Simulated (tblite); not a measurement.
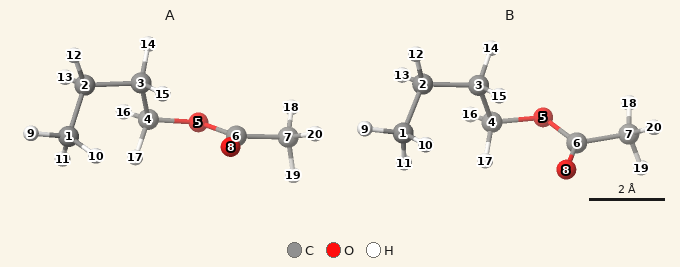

Two geometries of C$_{6}$H$_{12}$O$_{2}$, drawn at one scale. One is the start of a relaxation, the other its converged end. The picture is a ball-and-stick view, seen at a tilt.

All numbers below come from GFN2-xTB geometry optimisation, gas phase (tblite 0.8.0). 

> Which geometry has the lower energy?

Structure B is the relaxed one. The energy falls by 57.2 kJ/mol in 77 geometry steps. The largest move after the best rigid fit is that of O8, 0.71 Å. By element the largest moves are O 0.71 Å, H 0.50 Å, C 0.20 Å. Near-neighbour distances that change, for instance: C6–O8 1.248 → 1.203 Å, C4–H17 1.137 → 1.094 Å, C1–H9 1.128 → 1.087 Å, O5–C6 1.370 → 1.337 Å. Among the angles between lasting bonds that change: C2–C3–C4 105.1° → 112.7°, H16–C4–H17 103.2° → 110.2°, H14–C3–H15 113.8° → 108.1°. Among other motions, groups turn about C4–O5 by about 25°, C6–C7 by about 20°. The run took 0.75 s on 1 thread of Arm Neoverse N1 (shared host).
